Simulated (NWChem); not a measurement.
## Run report: SiHCl₂, energy and gradient calculation

- system: SiHCl₂, multiplicity 2
- method: TPSSh/aug-cc-pVDZ, UKS (NWChem 7.3.0)

The geometry comes from this level: PBE0-D4/def2-TZVP.

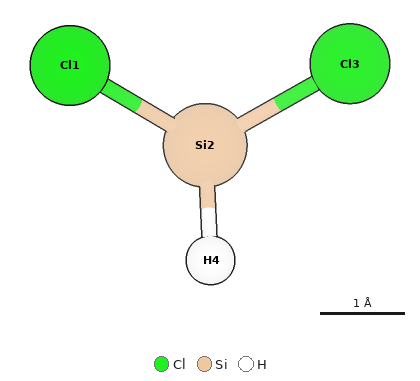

The structure as given in the input (ball-and-stick view, seen on its broad side; atoms are numbered from 1 in the order of the input). Bond lengths as drawn: Cl–Si 2.05 Å and H–Si 1.49 Å.

**Input file**
```
start cl2hsi
memory stack 880 mb heap 220 mb global 1100 mb
charge 0
geometry units angstroms noautosym nocenter noautoz
  Cl      -1.646600       0.177800       0.889400
  Si       0.187600      -0.414200       0.200000
  Cl       0.250900      -0.281300      -1.841700
  H        1.208200       0.517700       0.752400
end
basis spherical bse
  * library aug-cc-pVDZ
end
dft
  xc xctpssh
  mult 2
  grid fine
  convergence energy 1e-08
  iterations 100
  mulliken
  print low
end
task dft gradient
```

Launch command:
```bash
nwchem cl2hsi.nw > cl2hsi.out
```

**Log**
```
Northwest Computational Chemistry Package (NWChem) 7.3.0
             --------------------------------------------------------

           Job information
           ---------------

    nwchem branch   = 7.3.0
    use scalapack   = T
    input           = cl2hsi.nw
    prefix          = cl2hsi.
    data base       = ./cl2hsi.db
    status          = startup
    nproc           =        1

           Memory information
           ------------------

    heap     =     28835834 doubles =      220.0 Mbytes
    stack    =    115343359 doubles =      880.0 Mbytes
    global   =    144179200 doubles =     1100.0 Mbytes (distinct from heap & stack)
    total    =    288358393 doubles =     2200.0 Mbytes
    verify   = yes
    hardfail = no

           Directory information
           ---------------------

  0 permanent = .
  0 scratch   = .

                                NWChem Input Module
                                -------------------

 Scaling coordinates for geometry "geometry" by  1.889725989
 (inverse scale =  0.529177249)

                             Geometry "geometry" -> ""
                             -------------------------

 Output coordinates in angstroms (scale by  1.889725989 to convert to a.u.)

  No.       Tag          Charge          X              Y              Z
 ---- ---------------- ---------- -------------- -------------- --------------
    1 Cl                  17.0000    -1.64660000     0.17780000     0.88940000
    2 Si                  14.0000     0.18760000    -0.41420000     0.20000000
    3 Cl                  17.0000     0.25090000    -0.28130000    -1.84170000
    4 H                    1.0000     1.20820000     0.51770000     0.75240000

      Atomic Mass
      -----------

      Cl                34.968850
      Si                27.976930
      H                  1.007825

 Effective nuclear repulsion energy (a.u.)     179.8372361836

            Nuclear Dipole moment (a.u.)
            ----------------------------
        X                 Y               Z
 ---------------- ---------------- ----------------
   -37.5909962826   -13.3048047952   -23.8799003999

            XYZ format geometry
            -------------------
     4
 geometry
 Cl                   -1.64660000     0.17780000     0.88940000
 Si                    0.18760000    -0.41420000     0.20000000
 Cl                    0.25090000    -0.28130000    -1.84170000
 H                     1.20820000     0.51770000     0.75240000

 ==============================================================================
                                internuclear distances
 ------------------------------------------------------------------------------
       center one      |      center two      | atomic units |  angstroms
 ------------------------------------------------------------------------------
    2 Si               |   1 Cl               |     3.86818  |     2.04696
    3 Cl               |   2 Si               |     3.86827  |     2.04700
    4 H                |   2 Si               |     2.81259  |     1.48836
 ------------------------------------------------------------------------------
                         number of included internuclear distances:          3
 ==============================================================================

 ==============================================================================
                                 internuclear angles
 ------------------------------------------------------------------------------
        center 1       |       center 2       |       center 3       |  degrees
 ------------------------------------------------------------------------------
    1 Cl               |   2 Si               |   3 Cl               |   110.17
    1 Cl               |   2 Si               |   4 H                |   107.96
    3 Cl               |   2 Si               |   4 H                |   107.96
 ------------------------------------------------------------------------------
                            number of included internuclear angles:          3
 ==============================================================================

 Summary of "ao basis" -> "" (spherical)
 ------------------------------------------------------------------------------
       Tag                 Description            Shells   Functions and Types
 ---------------- ------------------------------  ------  ---------------------
 *                        aug-cc-pVDZ                 on all atoms

                                 NWChem DFT Module
                                 -----------------

                      Basis "ao basis" -> "ao basis" (spherical)
                      -----
  [basis functions not shown]

 Summary of "ao basis" -> "ao basis" (spherical)
 ------------------------------------------------------------------------------
       Tag                 Description            Shells   Functions and Types
 ---------------- ------------------------------  ------  ---------------------
 Cl                       aug-cc-pVDZ               11       27   5s4p2d
 Si                       aug-cc-pVDZ               11       27   5s4p2d
 H                        aug-cc-pVDZ                5        9   3s2p

  Caching 1-el integrals
   Time after variat. SCF:      2.1

     ---------------------------------------------
      Total Density - Mulliken Population Analysis
     ---------------------------------------------

    Atom       Charge   Shell Charges
 -----------   ------   -------------------------------------------------------
    1 Cl  17    17.49   2.00  2.02  0.95  0.98  0.04  6.00  3.14  2.29  0.04  0.01  0.02
    2 Si  14    13.12   2.00  2.02  0.80  0.54  0.03  6.01  0.96  0.54  0.03  0.23 -0.02
    3 Cl  17    17.49   2.00  2.02  0.95  0.98  0.04  6.00  3.14  2.29  0.04  0.01  0.02
    4 H    1     0.90   0.67  0.20 -0.00  0.01  0.02

     --------------------------------------------
      Spin Density - Mulliken Population Analysis
     --------------------------------------------

    Atom       Charge   Shell Charges
 -----------   ------   -------------------------------------------------------
    1 Cl  17     0.05   0.00  0.00  0.00 -0.00 -0.01  0.00  0.06  0.02 -0.02  0.00  0.00
    2 Si  14     0.80  -0.00  0.00  0.09  0.16  0.07 -0.00  0.21  0.23  0.02  0.01  0.00
    3 Cl  17     0.05   0.00  0.00  0.00 -0.00 -0.01  0.00  0.06  0.02 -0.02  0.00  0.00
    4 H    1     0.10   0.06  0.04 -0.01  0.00  0.01
   Time prior to 1st pass:      2.2

           Memory utilization after 1st SCF pass:
           Heap Space remaining (MW):        0.00                 319
          Stack Space remaining (MW):      115.34           115342460

   convergence    iter        energy       DeltaE   RMS-Dens  Diis-err    time
 ---------------- ----- ----------------- --------- --------- ---------  ------
 d= 0,ls=0.0,diis     1  -1210.5483020169 -1.39D+03  8.51D-03  9.21D-02     7.4
                                                     4.88D-03  8.29D-02
 d= 0,ls=0.0,diis     2  -1210.5215057651  2.68D-02  3.07D-03  1.14D-01    12.5
                                                     3.12D-03  1.14D-01
 d= 0,ls=0.0,diis     3  -1210.5955885080 -7.41D-02  7.18D-04  5.80D-03    17.9
                                                     5.50D-04  5.48D-03
 d= 0,ls=0.0,diis     4  -1210.5990652006 -3.48D-03  1.75D-04  1.58D-04    23.2
                                                     1.16D-04  1.49D-04
 d= 0,ls=0.0,diis     5  -1210.5991590001 -9.38D-05  7.00D-05  1.30D-05    28.6
                                                     4.16D-05  9.73D-06
  Resetting Diis
 d= 0,ls=0.0,diis     6  -1210.5991671988 -8.20D-06  1.60D-05  6.58D-07    33.9
                                                     1.15D-05  8.01D-07
 d= 0,ls=0.0,diis     7  -1210.5991678546 -6.56D-07  4.73D-06  7.75D-08    39.3
                                                     3.97D-06  6.51D-08
 d= 0,ls=0.0,diis     8  -1210.5991678851 -3.06D-08  1.69D-06  5.44D-08    44.7
                                                     1.54D-06  5.53D-08
 d= 0,ls=0.0,diis     9  -1210.5991679215 -3.63D-08  1.12D-06  1.81D-09    50.0
                                                     1.09D-06  1.31D-09
 d= 0,ls=0.0,diis    10  -1210.5991679234 -1.96D-09  3.46D-07  1.13D-09    55.4
                                                     3.73D-07  1.21D-09

         Total DFT energy =    -1210.599167923424
      One electron energy =    -2030.548049610075
           Coulomb energy =      717.983648866238
    Exchange-Corr. energy =      -77.872003363160
 Nuclear repulsion energy =      179.837236183574

 Numeric. integr. density =       48.999999839478

     Total iterative time =     53.2s

     ---------------------------------------------
      Total Density - Mulliken Population Analysis
     ---------------------------------------------

    Atom       Charge   Shell Charges
 -----------   ------   -------------------------------------------------------
    1 Cl  17    17.33   2.00  2.04  0.94  0.99  0.06  6.00  3.09  2.12  0.05  0.02  0.02
    2 Si  14    13.42   2.00  2.03  0.84  0.45 -0.08  6.01  1.34  0.48  0.02  0.35 -0.02
    3 Cl  17    17.33   2.00  2.04  0.94  0.99  0.06  6.00  3.09  2.12  0.05  0.02  0.02
    4 H    1     0.92   0.73  0.14  0.02  0.01  0.02

     --------------------------------------------
      Spin Density - Mulliken Population Analysis
     --------------------------------------------

    Atom       Charge   Shell Charges
 -----------   ------   -------------------------------------------------------
    1 Cl  17     0.06  -0.00  0.00  0.00 -0.00 -0.00  0.00  0.06  0.01 -0.01  0.00  0.00
    2 Si  14     0.77   0.00  0.00  0.10  0.13 -0.01  0.00  0.32  0.20  0.01  0.01  0.01
    3 Cl  17     0.06  -0.00  0.00  0.00 -0.00 -0.00  0.00  0.06  0.01 -0.01  0.00  0.00
    4 H    1     0.10   0.06  0.03  0.01  0.00  0.00

     -------------------------------------------
      Total Density - Lowdin Population Analysis
     -------------------------------------------

    Atom       Charge   Shell Charges
 -----------   ------   -------------------------------------------------------
    1 Cl  17    16.94   2.00  1.77  1.00  0.74  0.16  5.97  2.92  1.99  0.26  0.02  0.12
    2 Si  14    13.91   2.00  1.72  0.67  0.32  0.10  5.91  1.23  0.81  0.09  0.48  0.59
    3 Cl  17    16.94   2.00  1.77  1.00  0.74  0.16  5.97  2.92  1.99  0.26  0.02  0.12
    4 H    1     1.20   0.59  0.32  0.06  0.03  0.20

     ------------------------------------------
      Spin Density - Lowdin Population Analysis
     ------------------------------------------

    Atom       Charge   Shell Charges
 -----------   ------   -------------------------------------------------------
    1 Cl  17     0.11   0.00  0.00  0.00 -0.00  0.00  0.00  0.06  0.01  0.00  0.00  0.03
    2 Si  14     0.67  -0.00  0.00  0.08  0.04  0.01  0.00  0.31  0.16  0.01  0.03  0.04
    3 Cl  17     0.11   0.00  0.00  0.00 -0.00  0.00  0.00  0.06  0.01  0.00  0.00  0.03
    4 H    1     0.10   0.05  0.01  0.00  0.00  0.04

     --------------------------
     Expectation value of S2:
     --------------------------
      <S2> =      0.7524 (Exact =     0.7500)

                         DFT ENERGY GRADIENTS

    atom               coordinates                        gradient
                 x          y          z           x          y          z
   1 Cl     -3.111623   0.335993   1.680722    0.014156  -0.004703  -0.005462
   2 Si      0.354513  -0.782725   0.377945   -0.011764   0.007677  -0.009448
   3 Cl      0.474132  -0.531580  -3.480308   -0.000639  -0.001122   0.015817
   4 H       2.283167   0.978311   1.421830   -0.001753  -0.001852  -0.000908

 Task  times  cpu:       79.6s     wall:       79.6s
 Total times  cpu:       79.6s     wall:       79.6s
```

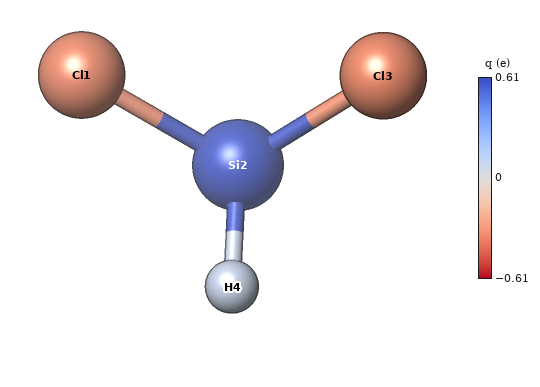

Mulliken charges, as the colour of each atom (ball-and-stick view, seen on its broad side; atoms are numbered from 1 in the order of the input). By element: Cl −0.33, Si +0.58 and H +0.08 e.

**Key numbers**

- outcome: converged
- total energy: −1210.599168 hartree
- largest force: 0.871 eV/Å
- ⟨S²⟩: 0.752
- hardware: 1 thread of Intel Xeon (Sapphire Rapids), 16 GiB of memory available, shared host
- wall time: 80 s
- peak memory: 0.12 GiB
